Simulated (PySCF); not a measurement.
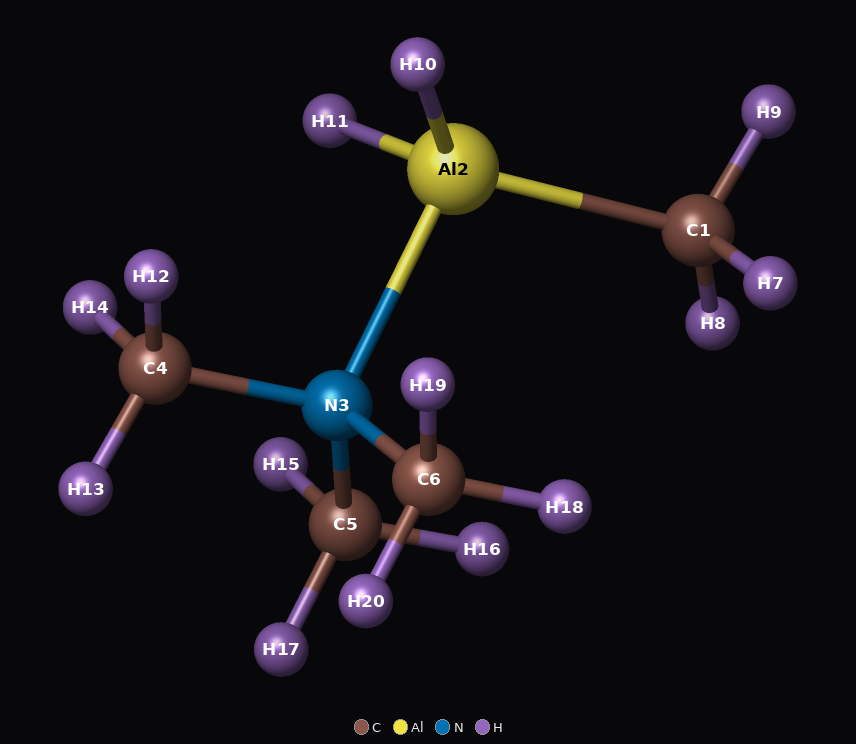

The computed structure is the end point of a PBE0-D3(BJ)/def2-SVP optimisation. No frequency run is at hand to confirm it as a minimum. Properties computed with B3LYP/pcJ-1 indirect spin-spin coupling, non-relativistic, gas phase (PySCF 2.14.0). Isotopes: 27Al, 13C, 1H, 15N.

Give the spin–spin coupling constants of these pairs, with the number of bonds between them: N3/C4, N3/H18, N3/H10, N3/H17, N3/H11, N3/H14, N3/H9.

```tsv
pair	bonds apart	J (Hz)
N3, C4	1	−5.0
N3, H18	2	−1.4
N3, H10	2	−4.2
N3, H17	2	0.6
N3, H11	2	−4.2
N3, H14	2	−1.5
N3, H9	3	−1.9
```

The B3LYP/pcJ-1 indirect spin-spin coupling run behind this (20 atoms in its input) needed 99 s of wall time on one thread (processor not recorded).
